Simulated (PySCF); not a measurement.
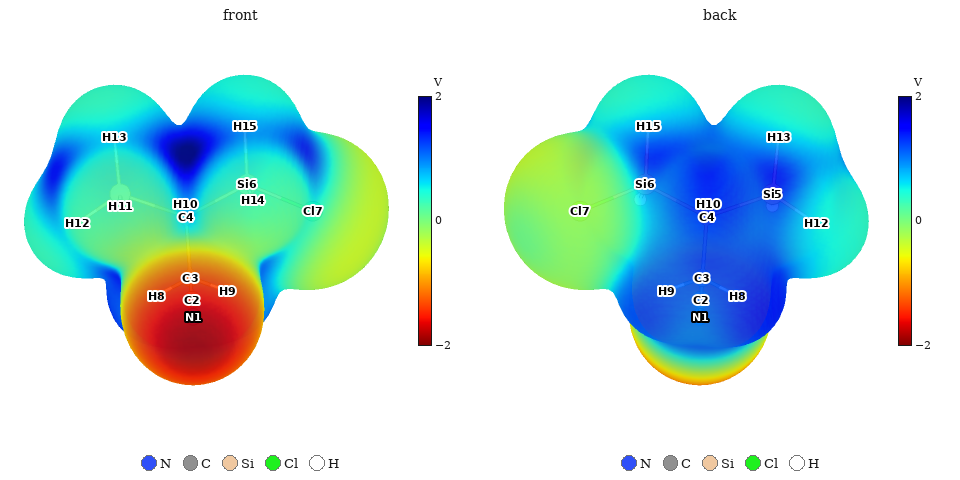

Figure. C3H8ClNSi2. The molecular electrostatic potential painted on the density surface at 0.002 e/bohr³, seen from the front and from behind; red is negative and blue positive.

Geometry: GFN2-xTB.

All numbers below come from PBE0/pcSseg-1, SCF density, gas phase, non-relativistic (PySCF).

```xyz
15

N     2.8071    0.3218   -0.6843
C     1.7209    0.1677   -1.0075
C     0.3506   -0.0224   -1.3996
C    -0.5853   -0.1147   -0.1806
Si   -0.1742   -1.6463    0.8876
Si   -0.6049    1.5135    0.8131
Cl   -1.0935    3.0083   -0.4562
H     0.2948   -0.9389   -1.9971
H     0.0653    0.8178   -2.0430
H    -1.5948   -0.2652   -0.5806
H     1.1161   -1.4669    1.5439
H    -0.1347   -2.8103   -0.0033
H    -1.2443   -1.8055    1.8708
H     0.7080    1.8090    1.3713
H    -1.6355    1.4403    1.8437
```

Describe the electrostatic potential map.

The most negative region (about −1.8 V) lies over N1, the most positive (about +1.8 V) over Si5 and Si6. N1 is a likely acceptor of a hydrogen bond.

What dipole moment does the calculation give?

Its dipole moment is 3.68 D.

Time and hardware: the PBE0/pcSseg-1 NMR shielding run behind this (15 atoms in its input) took 63 s (wall time) on one thread of Arm Neoverse N1, with a peak memory of 0.83 GiB. The host was shared, so the time is rough.
